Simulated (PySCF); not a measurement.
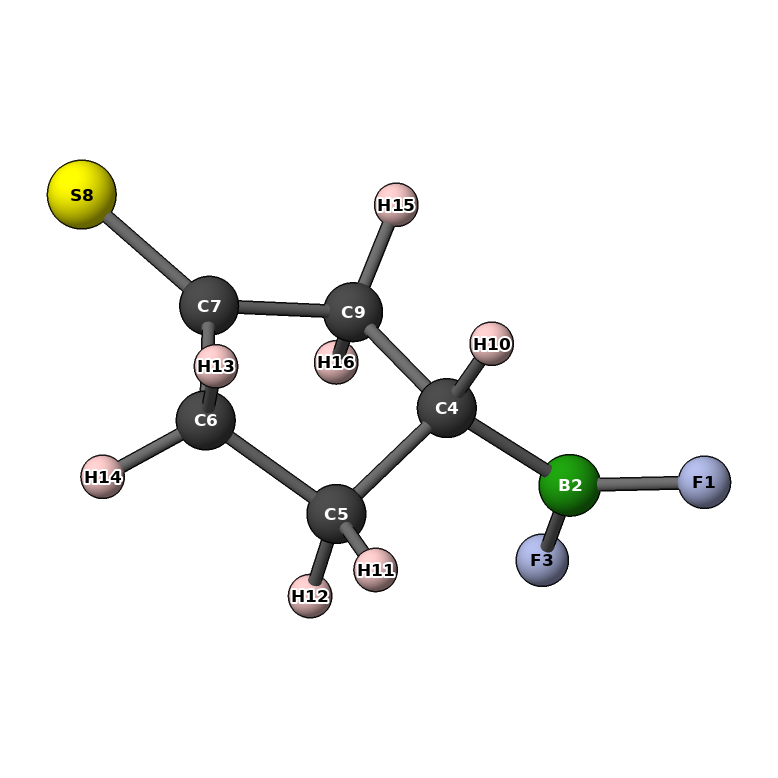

The questions are on ESP-fitted charges. Computed geometry: PBE0-D3(BJ)/def2-SVP optimisation. No frequency run is at hand to confirm it as a minimum. Properties computed with PBE0/pcSseg-1 in acetone (IEF-PCM) (PySCF 2.14.0).

Which atom carries the highest charge (most positive or least negative)?

B2 (0.56 e).

And the lowest?

S8 (−0.34 e).

Give the ESP-fitted charges atom by atom.

```json
{"atom": "F1", "value (e)": "−0.29"}
{"atom": "B2", "value (e)": "0.56"}
{"atom": "F3", "value (e)": "−0.28"}
{"atom": "C4", "value (e)": "0.06"}
{"atom": "C5", "value (e)": "0.14"}
{"atom": "C6", "value (e)": "−0.17"}
{"atom": "C7", "value (e)": "0.12"}
{"atom": "S8", "value (e)": "−0.34"}
{"atom": "C9", "value (e)": "0.00"}
{"atom": "H10", "value (e)": "−0.02"}
{"atom": "H11", "value (e)": "−0.02"}
{"atom": "H12", "value (e)": "−0.01"}
{"atom": "H13", "value (e)": "0.10"}
{"atom": "H14", "value (e)": "0.08"}
{"atom": "H15", "value (e)": "0.03"}
{"atom": "H16", "value (e)": "0.04"}
```

Time and hardware: the PBE0/pcSseg-1 NMR shielding run behind this (16 atoms in its input) took 30 s (wall time) on one thread (processor not recorded).
